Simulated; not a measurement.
# Na₂Te: Wannier-function calculation

System: Na₂Te (Fm-3m, 3 atoms in the cell).
Method: maximally localised Wannier functions of PBE bands, plane waves, PAW, no spin polarisation.

The structure was built on a prototype by a generator. The geometry comes from this level: r2SCAN. It belongs to a series of runs on one base structure; here: all s p, disentangled. Figures and captions count atoms from 1; the log counts them from 0 in places.

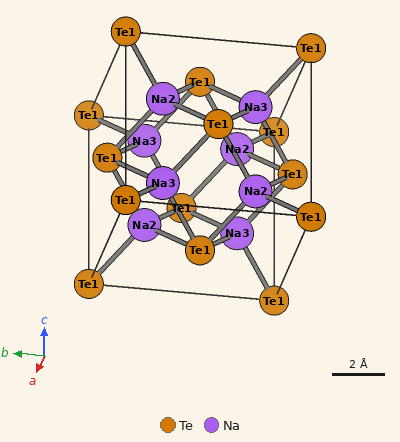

Figure 1. The structure as given in the input (ball-and-stick view of the cell 4 times as large as that of the calculation, set on its symmetry axes, seen at an oblique angle; atoms are numbered from 1 in the order of the input). Near neighbours in the crystal (not all of them lie inside the picture): Te has 8 Na at 3.15 Å; Na has 4 Te at 3.15 Å.

### The input
```yaml
crystal:
  lattice:
    - [0.0, 3.6390806182, 3.6390806182]
    - [3.6390806182, 0.0, 3.6390806182]
    - [3.6390806182, 3.6390806182, 0.0]
  atoms:
    - { symbol: Te, position: [0.0, 0.0, 0.0] }
    - { symbol: Na, position: [0.25, 0.25, 0.25] }
    - { symbol: Na, position: [0.75, 0.75, 0.75] }
kpoints:
  mp_grid: { grid: [6, 6, 6] }
  band_path:
    path:
      - [[0.0, 0.0, 0.0], [0.5, 3.215081915638e-17, 0.5], [0.625, 0.25, 0.625]]
      - [[0.375, 0.375, 0.75], [0.0, 0.0, 0.0], [0.5, 0.5, 0.5], [0.5, 0.25, 0.75], [0.5, 3.215081915638e-17, 0.5]]
    npoints: 10
hamiltonian:
  xc: pbe
scf:
  occupations: { method: fixed }
  n_extra_bands: 12
output:
  forces: false
  stress: false
  eigenvalues: true
  wannier:
    kmesh: [4, 4, 4]
    projections:
      - { species: Te, l: s, shell: 5 }
      - { species: Te, l: p, shell: 5 }
      - { species: Na, l: s, shell: 3 }
      - { species: Na, l: p, shell: 3 }
    minimise: true
    write_hr: true
    conv_tol: 1.0e-08
    max_iter: 3000
    disentanglement: { window: [-23.16, 20.93], frozen_window: [-5.16, 6.43] }
  write_density: true
  write_potential: true
  elf: true
  volumetric_format: npy
```

### File wannier.win
```
! dft wannier90 interface
! projections by site (counted from 0) and shell: 0 5S, 0 5P, 1 3S, 2 3S, 1 3P, 2 3P
! states of the run's bands (counted from 1): 1-7, 14-38
num_bands = 32
num_wann  = 12
num_iter  = 2000
conv_tol = 1e-8
conv_window = 5
dis_win_min = -23.16
dis_win_max = 20.93
dis_froz_min = -5.16
dis_froz_max = 6.43
dis_num_iter = 10000
guiding_centres = true
write_hr = true

begin unit_cell_cart
Ang
                      0.0             3.6390806182             3.6390806182
             3.6390806182                      0.0             3.6390806182
             3.6390806182             3.6390806182                      0.0
end unit_cell_cart

begin atoms_frac
Te                       0.0                      0.0                      0.0
Na                      0.25                     0.25                     0.25
Na                      0.75                     0.75                     0.75
end atoms_frac

mp_grid = 4 4 4
```

Run on 4 threads of Arm Neoverse V1, 24 GiB of memory available, shared host.

Run as:
```bash
dft run input.yaml --threads 4 --pin off --max-ram 3686MiB --backend cpu --events-out ev --progress --plain --runs-dir out
```

### What the program printed
```
Na: the file doesn't list 3p, so it is added from the neutral free atom; the dataset's partial waves leave at most 1.8e-2 of an orbital's norm unspanned inside its sphere
scf.n_extra_bands = 12 over 17 filled bands (N_el = 34.0): the run solves 29 bands
Engine: dft, aarch64-unknown-linux-gnu
Pseudopotentials: kind: paw
Pseudopotential: Te, paw, valence charge 16, recommended cutoff 420 eV (normal), Te.paw
Pseudopotential: Na, paw, valence charge 9, recommended cutoff 420 eV (normal), Na.paw
Functional definition: PBE
  parameter kappa = 0.804
  parameter beta = 0.06672455060314922
  exchange = pbe_x(kappa = kappa, mu = beta*pi^2/3)
  correlation = pbe_c(beta = beta)
Crystal: 3 atoms, lattice volume = 96.384 Å³
Basis set: ecut = 420 eV, 1893 PW (Γ)
Bands: 29, of which v1, the nominal top of the filled ones, is band 17 counted from 1 (16 counted from 0)
Symmetry: 48 space group operations
Space group: Fm-3m (ITA 225), of the structure as read, at distance tolerance 4.6e-5 Å
k-points: 16 of 216
Non-local potential: Te, projectors of the file, l = 0: 2, l = 1: 2, l = 2: 2, l = 3: 2
Non-local potential: Na, projectors of the file, l = 0: 3, l = 1: 2, l = 2: 1
PAW form: soft (Blöchl's): semilocal exchange-correlation on the pseudo side does not see the compensation charge
PAW one-centre angular grid: Te, 590 points (default); XC on 64 Gauss nodes
PAW one-centre angular grid: Na, 110 points (default); XC on 64 Gauss nodes
Initial density: superposition of atomic densities (neutral atoms: chi_scale 0, normalization atom), corrected by the library's trained network
Initial wavefunctions: pseudopotential atomic-orbital guess
Functional: x = pbe(κ = 0.804, μ = 0.2195149727645171), c = pbe(β = 0.06672455060314922)
SCF iter   1: F=—  HF=-9955.608034 eV  |F-HF|=—  |Δ(HF+E_count)|=         —  Δρ=6.40e-4  dr2=9.10e-4  ethr=1.77e-3  ⟨swp⟩=4.8  Hψ=1700  notcnv=0  defer=153
preconditioner: auto → none  [insulator: Δε(μ)=2.074 eV  Ē_g=11.662 eV  n_scr=14 (ndim 8)  ℏωp=10.7 eV  f_vac=0.161  ε∞_Penn≈1.8]
SCF iter   2: F=—  HF=-9955.606330 eV  |F-HF|=—  |Δ(HF+E_count)|=   1.70e-3  Δρ=2.78e-4  dr2=1.33e-4  ethr=2.68e-6  ⟨swp⟩=2.3  Hψ=908  notcnv=0  defer=156
SCF iter   3: F=—  HF=-9955.606337 eV  |F-HF|=—  |Δ(HF+E_count)|=   6.85e-6  Δρ=1.36e-4  dr2=2.63e-5  ethr=3.90e-7  ⟨swp⟩=2.0  Hψ=648  notcnv=0  defer=156
SCF iter   4: F=—  HF=-9955.606326 eV  |F-HF|=—  |Δ(HF+E_count)|=   1.12e-5  Δρ=4.11e-5  dr2=1.71e-6  ethr=7.75e-8  ⟨swp⟩=2.0  Hψ=612  notcnv=0  defer=134
iter 5 did not close the SCF: its close was put off for the readings that it lacked (scf_convergence_deferred on its scf_iter line)
SCF iter   5: F=-9955.606329 eV  HF=-9955.606329 eV  |F-HF|=1.51e-8  |Δ(HF+E_count)|=   3.05e-6  Δρ=7.44e-6  dr2=8.75e-8  ethr=5.02e-9  ⟨swp⟩=2.0  Hψ=435  notcnv=0  defer=137
SCF iter   6: F=-9955.606329 eV  HF=-9955.606329 eV  |F-HF|=1.93e-9  |Δ(HF+E_count)|=   6.63e-8  Δρ=1.38e-6  dr2=3.06e-9  ethr=2.57e-10  ⟨swp⟩=9.3  Hψ=2897  notcnv=0
SCF 1 converged in 6 iterations: F = -9955.606329 eV  dr2 = 3.06e-9
  greatest PAW one-centre occupation: 0.999 electrons in one spin orbital (limit 2), on the Na atom at site 2 (counted from 0), in its partial waves of l = 0
```

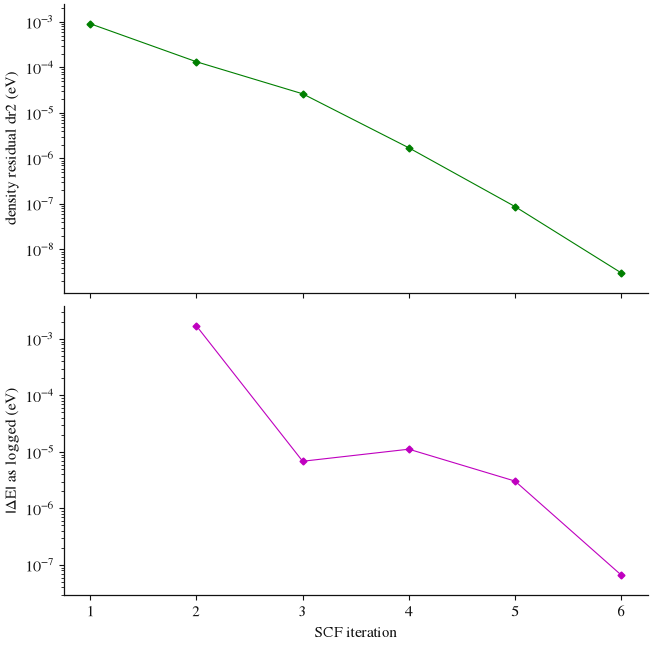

Figure 2. Convergence of the self-consistent field: density residual dr2 and size of the energy change against the SCF iteration. The residual falls at every step.

```
NSCF: frozen V_eff on 62 k-points
NSCF: frozen V_eff on 11 k-points
the Wannier pass solved 11 of the 64 points of its mesh, and has the states at the others by symmetry: states obtained by the crystal's operations at points that were solved too leave a residual of 3.00e-13 eV (read by the count's bands and the next), within 6.67e-6 eV
NSCF: frozen V_eff on 11 k-points
the Wannier pass solved 11 of the 64 points of its mesh, and has the states at the others by symmetry: states obtained by the crystal's operations at points that were solved too leave a residual of 3.33e-13 eV (read by the count's bands and the next), within 6.67e-6 eV
NSCF: frozen V_eff on 11 k-points
the Wannier pass solved 11 of the 64 points of its mesh, and has the states at the others by symmetry: states obtained by the crystal's operations at points that were solved too leave a residual of 5.14e-13 eV (read by the count's bands and the next), within 6.67e-6 eV
SCF converged after 6 iterations
Free energy (F): -9955.606329 eV
Harris-Foulkes:  -9955.606329 eV  (|F-HF|=1.93e-9)
Internal energy: -9955.606329 eV  (E = F + TS)
E sigma→0 (E₀):  -9955.606329 eV
Fermi energy:    2.843608 eV
--- Per-component energies (eV) ---
  E_band       = -751.790471
  E_kinetic    = 422.894533
  E_local      = -4329.602109  (includes V_loc(G=0)·N_el)
  E_nonlocal   = -79.364090
  E_hartree    = 1950.274146
  E_xc         = -202.986690
  E_vxc        = -205.330757  (∫ρ·V_xc dr)
  E_paw        = -5189.397554  (= ΣΔE_a)
  E_vpaw       = -460.939795  (= ΣTr[D̂ρ^β])
  E_aug_tail   = -0.000301  (compensation charges beyond the density's cutoff)
  E_ewald      = -2527.424263
  E_smearing   = -0.000000  (= −TS)
  E_closure    = 0.000000  (closes the sum)
  Σ components = -9955.606329   (vs F -9955.606329, Δ=0.00e0)
--- Band table (eV; the first three rows and the last of 16) ---
  k-point 0: bands = ["-48.2096", "-48.2068", "-31.7510", "-31.7510", "-31.7510", "-31.7448", "-31.7448", "-20.1387", "-20.1387", "-20.1387", "-20.1195", "-20.1195", "-20.1195", "-6.3334", "2.8436", "2.8436", "2.8436", "4.9314", "8.5898", "8.5898", "8.5898", "10.4233", "10.4233", "11.7460", "11.7460", "11.7460", "11.9261", "14.3787", "19.7868"]
  k-point 1: bands = ["-48.2094", "-48.2070", "-31.7510", "-31.7510", "-31.7510", "-31.7448", "-31.7448", "-20.1379", "-20.1375", "-20.1375", "-20.1212", "-20.1208", "-20.1208", "-6.2785", "2.1799", "2.7912", "2.7912", "5.6656", "8.3934", "8.7512", "8.7512", "9.9178", "9.9178", "11.1695", "12.8537", "12.9874", "12.9874", "15.5270", "17.3103"]
  k-point 2: bands = ["-48.2089", "-48.2075", "-31.7509", "-31.7509", "-31.7509", "-31.7448", "-31.7448", "-20.1353", "-20.1341", "-20.1341", "-20.1256", "-20.1244", "-20.1244", "-6.1634", "1.3532", "2.6937", "2.6937", "6.2889", "8.5247", "8.5247", "8.6487", "10.5638", "10.5638", "10.8139", "14.3814", "14.3814", "14.7957", "14.9630", "15.4181"]
  k-point 15: bands = ["-48.2084", "-48.2080", "-31.7509", "-31.7509", "-31.7508", "-31.7448", "-31.7447", "-20.1462", "-20.1436", "-20.1362", "-20.1232", "-20.1162", "-20.1152", "-6.0273", "1.3859", "1.9072", "2.1485", "6.5925", "7.7599", "9.1886", "9.4758", "11.3808", "11.9482", "12.9366", "12.9497", "15.2045", "15.2908", "15.4247", "15.9110"]
Wannier search: line search 1 of at most 3000: gauge-dependent spread (as the search counts it) 17.3007512 Å², largest recent change 1.4e1 Å² and fall left 1.5e-1 Å² against conv_tol 1.0e-8 Å², 0 stops escaped
```

### File v_z.tsv
```
# z_ang	v_es[eV]	v_tot[eV]
# format = dft-planar-average/11
# xc	pbe
# density_cutoff_ev	1680
# datasets	Te=:simpson_from_first_knot:soft	Na=:simpson_from_first_knot:soft
# lattice	0.000000000	3.639080618	3.639080618
# lattice	3.639080618	0.000000000	3.639080618
# lattice	3.639080618	3.639080618	0.000000000
# sites	3
# site	52	0.000000000	0.000000000	0.000000000
# site	11	1.819540309	1.819540309	1.819540309
# site	11	5.458620927	5.458620927	5.458620927
0.000000	4.949055e0	-3.806668e0
0.142957	4.741620e0	-4.003167e0
0.285913	4.182677e0	-4.532037e0
0.428870	3.413817e0	-5.274505e0
0.571826	2.572238e0	-6.082756e0
0.714783	1.789603e0	-6.782381e0
0.857740	1.222250e0	-7.216351e0
1.000696	1.008266e0	-7.251040e0
1.143653	1.174058e0	-6.854849e0
1.286609	1.615125e0	-6.125056e0
1.429566	2.209387e0	-5.185137e0
1.572522	2.938248e0	-4.064535e0
1.715479	3.766359e0	-2.794902e0
1.858436	4.561490e0	-1.527712e0
2.001392	5.189862e0	-4.196341e-1
2.144349	5.592115e0	4.204008e-1
2.287305	5.811111e0	9.640654e-1
2.430262	5.918776e0	1.301005e0
2.573219	5.952672e0	1.435376e0
2.716175	5.918776e0	1.301005e0
2.859132	5.811111e0	9.640654e-1
3.002088	5.592115e0	4.204008e-1
3.145045	5.189862e0	-4.196341e-1
3.288002	4.561490e0	-1.527712e0
3.430958	3.766359e0	-2.794902e0
3.573915	2.938248e0	-4.064535e0
3.716871	2.209387e0	-5.185137e0
3.859828	1.615125e0	-6.125056e0
4.002784	1.174058e0	-6.854849e0
4.145741	1.008266e0	-7.251040e0
4.288698	1.222250e0	-7.216351e0
4.431654	1.789603e0	-6.782381e0
4.574611	2.572238e0	-6.082756e0
4.717567	3.413817e0	-5.274505e0
4.860524	4.182677e0	-4.532037e0
5.003481	4.741620e0	-4.003167e0
```

### File wannier.spreads.toml
```
omega_i_ang2 = 20.323265813398137
omega_d_ang2 = 0.004688142173122853
omega_od_ang2 = 1.504673818668738
omega_total_ang2 = 21.83262777424
least_projectability = 0.4330016901493872
b_vectors_match_mmn = true
n_iter = 28
converged = true
rejected_fitted_steps = 1
dis_converged = true
dis_n_iter = 1006
dis_n_moved = 0
dis_level_miss = 0.01467053193830254

[[wannier]]
r = [-0.44031826176411826, -0.440318429498215, -0.44031820294982676]
spread = 1.427261020321724

[[wannier]]
r = [0.44031825815929676, 0.4403182427218432, -0.44031839332718975]
spread = 1.4272610204081433

[[wannier]]
r = [0.4403183380887623, -0.44031816677291735, 0.4403183892626993]
spread = 1.4272610206454919

[[wannier]]
r = [-0.4403183344889658, 0.4403183535044901, 0.44031820696117246]
spread = 1.4272610209335221

[[wannier]]
r = [2.5569698944499497, 2.5569697916286547, 1.082109788611257]
spread = 1.990751576657992

[[wannier]]
r = [2.5569704473905865, 1.0821113579670312, 2.556970807992339]
spread = 1.990751576782996

[[wannier]]
r = [1.0821101943730242, 2.556970554594834, 2.5569695381321913]
spread = 1.9907515768542972

[[wannier]]
r = [1.0821106960042657, 1.0821095368224147, 1.0821111061091664]
spread = 1.9907515771204483

[[wannier]]
r = [6.3042069325068635, 4.613032227413132, 6.304206125889892]
spread = 2.040144345996822

[[wannier]]
r = [6.304208188353741, 6.304208433013891, 4.613035790333085]
spread = 2.040144346008276

[[wannier]]
r = [4.613033718955595, 4.613036361192104, 4.613032798097696]
spread = 2.04014434618864

[[wannier]]
r = [4.6130348631716345, 6.304206694307097, 6.3042090013408725]
spread = 2.0401443463212843

[[curvature_check]]
after_line_search = 14
omega_tilde_before_ang2 = 16.710127952340393
krylov_steps = 120
lowest_ritz_value_ang2 = -2.973739472582175
residual_ang2 = 1.6140526554427407e-15
settled = true
first_negative_step = 3
curvature_along_ang2 = -1.423177291556572
angle_rad = 1.5707963267948966
omega_tilde_after_ang2 = 13.670061270846833
outcome = "escaped"

[[curvature_check]]
after_line_search = 28
omega_tilde_before_ang2 = 1.509361960841861
krylov_steps = 18
lowest_ritz_value_ang2 = 1.9304037568192212
residual_ang2 = 2.0958449913329156e-8
settled = true
outcome = "no-negative-curvature"
```

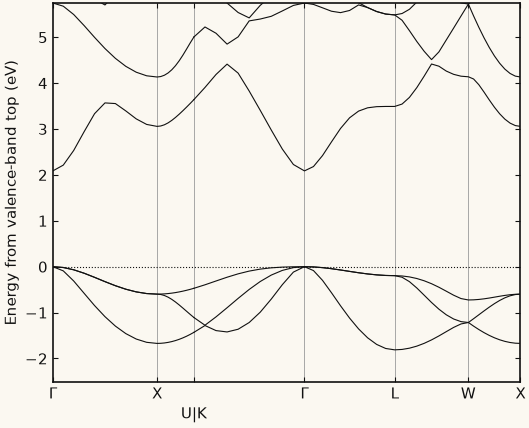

Figure 3. Band structure along Γ–X–U|K–Γ–L–W–X, with energies from the valence-band top. There is a gap of 2.09 eV on this path, direct, at Γ.

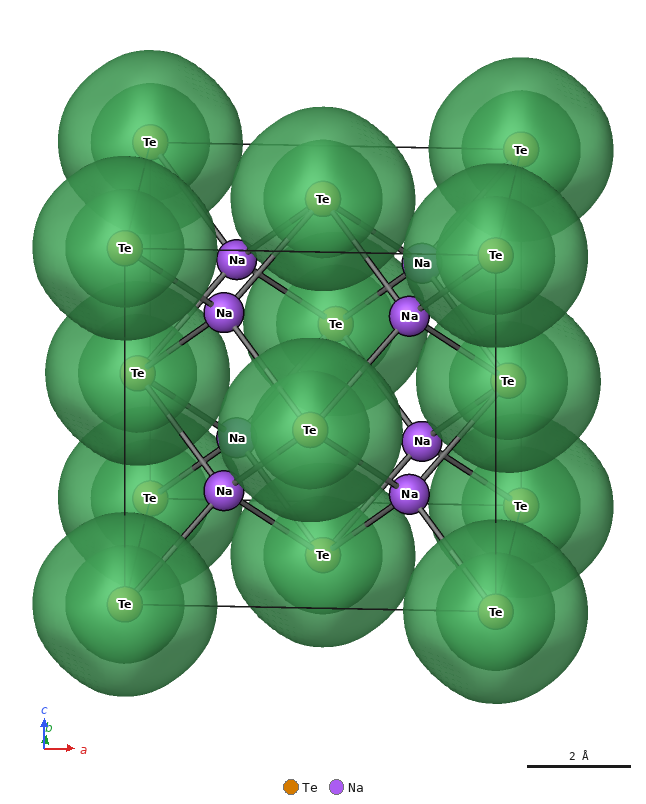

Figure 4. Isosurface of the ELF at 0.65 (green), seen at an oblique angle. Only the valence region is drawn (cores and ρ < 0.01 e/Å³ removed). Sticks mark near contacts. The outline is the cell set on symmetry axes. Along the contacts the grid gives the following. Na–Te (3.15 Å): the ELF is about 0.70 at the midpoint (ionic bonding with no shared pair). Core electrons are frozen (PAW), so the fields are smoothed inside the atomic spheres.

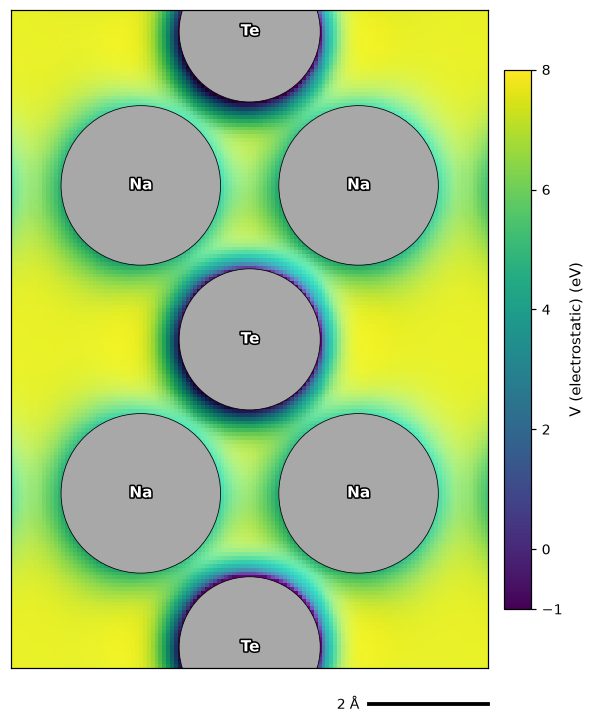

Figure 5. Electrostatic potential energy of an electron on the (110) plane of the conventional cell. Grey discs, where drawn, cover atomic cores. The section cuts through Te and Na sites. Outside the cores the potential energy rises away from the atoms and is highest about 2.1 Å from the nearest atoms; outside the discs it spans about 9 eV, and its zero is arbitrary.

### Results in brief

| quantity | value |
| --- | --- |
| outcome | converged |
| space group (tolerance 0.01 Å) | Fm-3m (225) |
| electrons treated | 34 |
| free energy | −9955.6063 eV |
| total spread of the Wannier functions | 21.833 Å² |
| Fermi energy | 2.844 eV |
| gap on the k-point mesh | 2.09 eV |
| wall time | 8.2 s (CPU time 29 s) |
| peak memory | 0.43 GiB |

### Notes

Spin-orbit coupling is left out, which matters for Te.
